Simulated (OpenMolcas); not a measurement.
# CH4N (methyl amino radical), step by step

Wanted: a series of 9 runs (UHF/ANO-S-VDZP, CASSCF(9,9)/ANO-S-VDZP, MC-PDFT[tBLYP](9,9)/ANO-S-VDZP, MC-PDFT[tPBE](9,9)/ANO-S-VDZP, RASPT2(9,13)/ANO-S-VDZP) of CH4N (methyl amino radical). 

The calculation is run with OpenMolcas 26.06.

1 further run of the same task is left out (it didn't finish).

### 1 The structure to begin with

CH4N: 6 atoms, total charge 0, spin state doublet. As SMILES, `C[NH]`. The shape is that of a PBE0-D4/def2-TZVP optimisation.

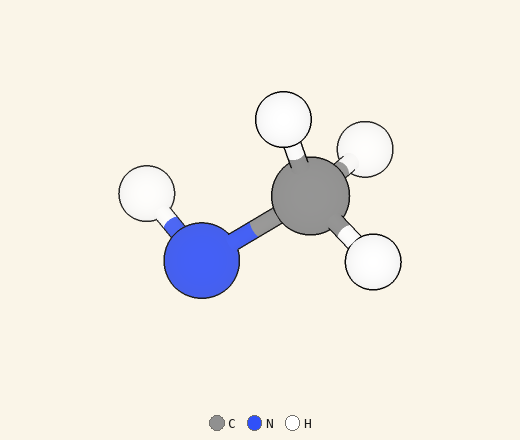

Viewed from a chosen angle; carbon grey, nitrogen blue, hydrogen white.

### 2 The energy at UHF/ANO-S-VDZP (scramble 0.25) (run 1)

Input file step1.input:

```
* CH4N Hartree-Fock

&GATEWAY
 BASISSET
 C.ANO-S-VDZP....
 C1 -0.068100 -0.273300 -0.237300 angstrom
 End of Basis
 BASISSET
 N.ANO-S-VDZP....
 N2 -0.284200 0.423100 0.992400 angstrom
 End of Basis
 BASISSET
 H.ANO-S-VDZP....
 H3 -0.267300 0.373500 -1.106000 angstrom
 H4 -0.712900 -1.151300 -0.303700 angstrom
 H5 0.978900 -0.597100 -0.342200 angstrom
 H6 0.353600 1.225100 0.996700 angstrom
 End of Basis

&SEWARD

&SCF
 UHF
 SPIN=2
 SCRAMBLE=0.25
 PRORBITALS=1 1
```

Started as:

```bash
export MOLCAS_MEM=1860
pymolcas step1.input > step1.log
```

The log of the run:

```text
--- Start Module: gateway ---
[...]
--- Stop Module: gateway /rc=_RC_ALL_IS_WELL_ ---
--- Start Module: seward ---
[...]
      Basis functions           48
--- Stop Module: seward /rc=_RC_ALL_IS_WELL_ ---
--- Start Module: scf ---
[...]
       Convergence after  17 Iterations
[...]
::    Total SCF energy                                -94.6175528926
[...]
      Total spin, S                                     0.5058869803
[...]
      Total electronic charge=   17.000000
      Total            charge=   -0.000000
[...]
      Dipole Moment (debye):
      Origin of the operator (angstrom)=   -0.1479    0.0830    0.3425
                   X=  1.2397E+00               Y=  3.4494E-01               Z= -1.5389E+00           Total=  2.0060E+00
      Quadrupole Moment (debye*angstrom):
[...]
--- Stop Module: scf /rc=_RC_ALL_IS_WELL_ ---
[...]
```

It took 2.5 s on 1 thread of Arm Neoverse V2, shared host; peak memory 0.38 GiB.

### 3 The vertical excitations at CASSCF(9,9)/ANO-S-VDZP (4 states averaged) (run 2)

Input file step2.input:

```
* CH4N CASSCF
>>> EXPORT MOLCAS_PRINT=2

&GATEWAY
  BASISSET
  C.ANO-S-VDZP....
  C1 -0.068100 -0.273300 -0.237300 angstrom
  End of Basis
  BASISSET
  N.ANO-S-VDZP....
  N2 -0.284200 0.423100 0.992400 angstrom
  End of Basis
  BASISSET
  H.ANO-S-VDZP....
  H3 -0.267300 0.373500 -1.106000 angstrom
  H4 -0.712900 -1.151300 -0.303700 angstrom
  H5 0.978900 -0.597100 -0.342200 angstrom
  H6 0.353600 1.225100 0.996700 angstrom
  End of Basis

&SEWARD

&RASSCF
  FILEORB = $CurrDir/step1.UnaOrb
  SPIN = 2
  NACTEL = 9 0 0
  INACTIVE = 4
  RAS2 = 9
  CIROOT = 4 4 1
  ORBLISTING = Few
```

Started as:

```bash
export MOLCAS_MEM=1860
pymolcas step2.input > step2.log
```

The log of the run:

```text
--- Start Module: gateway ---
[...]
--- Stop Module: gateway /rc=_RC_ALL_IS_WELL_ ---
--- Start Module: seward ---
[...]
      Basis functions           48
--- Stop Module: seward /rc=_RC_ALL_IS_WELL_ ---
--- Start Module: rasscf ---
[...]
      Number of active orbitals                  9
[...]
      Spin quantum number                      0.5
[...]
      Active orbitals                            9
[...]
      Number of CSFs                          8820
[...]
      Number of root(s) required                 4
[...]
      Convergence after 15 iterations
[...]
      printout of CI-coefficients larger than  0.05 for root  1
      energy=     -94.695311
      conf/sym  111111111     Coeff  Weight
             1  2222u0000   0.97390 0.94849
             7  222200u00  -0.06913 0.00478
           290  2022u0020   0.06930 0.00480
           329  0222u0002   0.05924 0.00351
[...]
      Natural orbitals and occupation numbers for root  1
      sym 1:   1.973465   1.972964   1.995670   1.982756   0.995826   0.016054   0.010618   0.026714   0.025933
      Natural orbitals and occupation numbers for root  2
      sym 1:   0.995309   1.972277   1.999558   1.981759   1.971843   0.008139   0.025935   0.025131   0.020049
      Natural orbitals and occupation numbers for root  3
      sym 1:   1.967814   0.998040   1.999213   1.980383   1.972113   0.015893   0.024012   0.024611   0.017921
      Natural orbitals and occupation numbers for root  4
      sym 1:   1.969338   1.973494   1.013703   1.983936   1.948376   0.018121   0.037075   0.026570   0.029386
      ************************************************************************************************************************
      *                                                    Final results                                                     *
[...]
::    RASSCF root number  1 Total energy:    -94.69531060
::    RASSCF root number  2 Total energy:    -94.60887000
::    RASSCF root number  3 Total energy:    -94.43390862
::    RASSCF root number  4 Total energy:    -94.38432296
[...]
      Total electronic charge=   17.000000
      Total            charge=   -0.000000
[...]
      Dipole Moment (debye):
      Origin of the operator (angstrom)=   -0.1479    0.0830    0.3425
                   X=  2.3914E+00               Y= -1.7910E+00               Z= -6.2058E+00           Total=  6.8876E+00
      Quadrupole Moment (debye*angstrom):
[...]
--- Stop Module: rasscf /rc=_RC_ALL_IS_WELL_ ---
[...]
```

Run time: 6.3 s. Hardware: 1 thread of Arm Neoverse V2, shared host; peak memory 0.38 GiB.

The roots found:

| excited state | energy (eV) |
| --- | --- |
| 1 | 2.352 |
| 2 | 7.113 |
| 3 | 8.462 |

Run 3 isn't shown in full; the table further down has it.

### 4 The vertical excitations at MC-PDFT[tBLYP](9,9)/ANO-S-VDZP (4 states averaged) (run 4)

Input file step4.input:

```
* CH4N MC-PDFT
>>> EXPORT MOLCAS_PRINT=2
&gateway
basisset
C.ANO-S-VDZP....
C1 -0.068100 -0.273300 -0.237300 angstrom
End of Basis
basisset
N.ANO-S-VDZP....
N2 -0.284200 0.423100 0.992400 angstrom
End of Basis
basisset
H.ANO-S-VDZP....
H3 -0.267300 0.373500 -1.106000 angstrom
H4 -0.712900 -1.151300 -0.303700 angstrom
H5 0.978900 -0.597100 -0.342200 angstrom
H6 0.353600 1.225100 0.996700 angstrom
End of Basis
&seward
gridinput
Grid=UltraFine
End of Grid
&rasscf
fileorb = $CurrDir/step2.RasOrb
spin = 2
nactel = 9 0 0
inactive = 4
ras2 = 9
ciroot = 4 4 1
orblisting = Few
xmsi
&mcpdft
ksdft = T:BLYP
mspdft
```

Started as:

```bash
export MOLCAS_MEM=1860
pymolcas step4.input > step4.log
```

The log of the run (excerpt; [...] marks lines left out):

```text
--- Start Module: gateway ---
[...]
--- Stop Module: gateway /rc=_RC_ALL_IS_WELL_ ---
[...]
      Basis functions           48
[...]
--- Start Module: rasscf ---
[...]
      Number of active orbitals                  9
[...]
      Spin quantum number                      0.5
[...]
      Active orbitals                            9
[...]
      Number of CSFs                          8820
[...]
      Number of root(s) required                 4
[...]
      Convergence after  6 iterations
[...]
      printout of CI-coefficients larger than  0.05 for root  1
      energy=     -94.693782
      conf/sym  111111111     Coeff  Weight
             1  2222u0000  -0.97306 0.94685
             7  222200u00   0.06245 0.00390
           290  2022u0020  -0.06916 0.00478
           329  0222u0002  -0.05913 0.00350
[...]
      Natural orbitals and occupation numbers for root  1
      sym 1:   1.972667   1.972993   1.992547   1.982811   0.997434   0.016150   0.012034   0.026158   0.027206
      Natural orbitals and occupation numbers for root  2
      sym 1:   0.995316   1.972272   1.999563   1.981754   1.971834   0.008141   0.025930   0.025117   0.020072
      Natural orbitals and occupation numbers for root  3
      sym 1:   1.967770   0.998057   1.999210   1.980395   1.972124   0.015887   0.024013   0.024667   0.017877
      Natural orbitals and occupation numbers for root  4
      sym 1:   1.968302   1.973067   1.017977   1.983732   1.943177   0.018226   0.038100   0.026724   0.030694
      ************************************************************************************************************************
      *                                                    Final results                                                     *
[...]
::    RASSCF root number  1 Total energy:    -94.69378158
::    RASSCF root number  2 Total energy:    -94.60879761
[...]
      Total electronic charge=   17.000000
      Total            charge=   -0.000000
[...]
      Dipole Moment (debye):
      Origin of the operator (angstrom)=   -0.1479    0.0830    0.3425
                   X=  2.3179E+00               Y= -1.6956E+00               Z= -5.9589E+00           Total=  6.6148E+00
      Quadrupole Moment (debye*angstrom):
[...]
::    MSPDFT root number  1 Total energy:    -95.13738035
::    MSPDFT root number  2 Total energy:    -95.05594389
::    MSPDFT root number  3 Total energy:    -94.89136598
::    MSPDFT root number  4 Total energy:    -94.84179365
[...]
```

It took 13 s on 1 thread of Arm Neoverse V2, shared host; peak memory 0.38 GiB.

The roots found:

| excited state | energy (eV) |
| --- | --- |
| 1 | 2.216 |
| 2 | 6.694 |
| 3 | 8.043 |

Runs 5 to 8 aren't shown in full; the table further down has their settings and results.

### 5 Energy and forces at CASSCF(9,9)/ANO-S-VDZP (4 states averaged, root 1) (run 9)

Input file step9.inp:

```
>>> EXPORT MOLCAS_PRINT=2

&GATEWAY
  BasisSet
  C.ANO-S-VDZP....
  C1 -0.068100 -0.273300 -0.237300 angstrom
  End of Basis
  BasisSet
  N.ANO-S-VDZP....
  N2 -0.284200 0.423100 0.992400 angstrom
  End of Basis
  BasisSet
  H.ANO-S-VDZP....
  H3 -0.267300 0.373500 -1.106000 angstrom
  H4 -0.712900 -1.151300 -0.303700 angstrom
  H5 0.978900 -0.597100 -0.342200 angstrom
  H6 0.353600 1.225100 0.996700 angstrom
  End of Basis

&SEWARD

&RASSCF
  FileOrb
  $CurrDir/step2.RasOrb
  Spin
  2
  Nactel
  9 0 0
  Inactive
  4
  Ras2
  9
  CIRoot
  4 4 1
  RlxRoot
  1
  OrbListing
  Few

&ALASKA
```

Started as:

```bash
export MOLCAS_MEM=1860
pymolcas step9.inp > step9.log
```

The log of the run (excerpt; [...] marks lines left out):

```text
--- Start Module: gateway ---
[...]
--- Stop Module: gateway /rc=_RC_ALL_IS_WELL_ ---
[...]
      Basis functions           48
[...]
      Number of active orbitals                  9
[...]
      Spin quantum number                      0.5
[...]
      Active orbitals                            9
[...]
      Number of CSFs                          8820
[...]
      Number of root(s) required                 4
[...]
      Convergence after  6 iterations
[...]
      printout of CI-coefficients larger than  0.05 for root  1
      energy=     -94.695310
      conf/sym  111111111     Coeff  Weight
             1  2222u0000  -0.97390 0.94847
             7  222200u00   0.06913 0.00478
           290  2022u0020  -0.06930 0.00480
           329  0222u0002  -0.05923 0.00351
[...]
      Natural orbitals and occupation numbers for root  1
      sym 1:   1.973465   1.972964   1.995670   1.982756   0.995827   0.016053   0.010618   0.026714   0.025933
      Natural orbitals and occupation numbers for root  2
      sym 1:   0.995310   1.972277   1.999558   1.981759   1.971844   0.008139   0.025934   0.025131   0.020049
      Natural orbitals and occupation numbers for root  3
      sym 1:   1.967814   0.998040   1.999213   1.980384   1.972114   0.015893   0.024011   0.024611   0.017921
      Natural orbitals and occupation numbers for root  4
      sym 1:   1.969339   1.973494   1.013702   1.983936   1.948381   0.018120   0.037072   0.026570   0.029386
      ************************************************************************************************************************
      *                                                    Final results                                                     *
[...]
::    RASSCF root number  1 Total energy:    -94.69530998
::    RASSCF root number  2 Total energy:    -94.60886917
::    RASSCF root number  3 Total energy:    -94.43390922
::    RASSCF root number  4 Total energy:    -94.38432385
[...]
      Total electronic charge=   17.000000
      Total            charge=   -0.000000
[...]
--- Start Module: mclr ---
[...]
      Dipole Moment (debye):
      Origin of the operator (angstrom)=   -0.1479    0.0830    0.3425
                   X=  1.2883E+00               Y=  3.0643E-01               Z= -1.6576E+00           Total=  2.1216E+00
      Quadrupole Moment (debye*angstrom):
[...]
--- Stop Module: mclr /rc=_RC_ALL_IS_WELL_ ---
[...]
--- Start Module: alaska ---
[...]
```

Wall time 8.1 s (1 thread of Arm Neoverse V2, shared host); peak memory 0.38 GiB.

The roots found:

| excited state | energy (eV) |
| --- | --- |
| 1 | 2.352 |
| 2 | 7.113 |
| 3 | 8.462 |

### 6 Overview of the runs

| run | level | task | scramble | energy (Eh) | dipole moment (D) of the reference | wall time |
| --- | --- | --- | --- | --- | --- | --- |
| 1 | UHF/ANO-S-VDZP (scramble 0.25) | energy | 0.25 | -94.617553 | 2.01 | 2.5 s |
| 2 | CASSCF(9,9)/ANO-S-VDZP (4 states averaged) | excited | – | -94.695311 | 2.12 | 6.3 s |
| 3 | CASSCF(9,9)/ANO-S-VDZP (root 2, 4 states averaged) | optimise | – | -94.639346 | – | 6 min |
| 4 | MC-PDFT[tBLYP](9,9)/ANO-S-VDZP (4 states averaged) | excited | – | -95.137380 | – | 13 s |
| 5 | CASSCF(9,9)/ANO-S-VDZP (PCM carbontetrachloride, 4 states averaged) | excited | – | -94.698943 | 2.35 | 7.2 s |
| 6 | MC-PDFT[tPBE](9,9)/ANO-S-VDZP (hybrid share 0.25, 4 states averaged) | excited | – | -94.963301 | 2.12 | 6.6 s |
| 7 | RASPT2(9,13)/ANO-S-VDZP (ipea shift 0.25 Eh, pt2 variant SS, 4 states averaged) | excited | – | timeout | – | 3.9 min |
| 8 | CASSCF(9,9)/ANO-S-VDZP | optimise | – | -94.701208 | 2.14 | 28 s |
| 9 | CASSCF(9,9)/ANO-S-VDZP (4 states averaged, root 1) | gradient | – | -94.695310 | 2.12 | 8.1 s |

### 7 What came out

```
                                                                        quantity         value
                  run 9, CASSCF(9,9)/ANO-S-VDZP: energy of the lowest of 4 roots  -94.69531 Eh
                   run 9, CASSCF(9,9)/ANO-S-VDZP: dipole moment (CASSCF density)        2.12 D
                         run 9, CASSCF(9,9)/ANO-S-VDZP: largest force on an atom    1.599 eV/Å
run 9, CASSCF(9,9)/ANO-S-VDZP: lowest excitation energy within this active space       2.35 eV
                                energy change from gas to solvent at fixed shape     -0.099 eV
```

What this shows: The solvent model (PCM, carbontetrachloride) lowers the energy by 0.10 eV (−2.3 kcal/mol) at the same shape. It holds the electrostatic part alone, without cavity or dispersion terms. All runs together took 11 min, the longest 6 min. 1 of the 9 runs did not end normally.
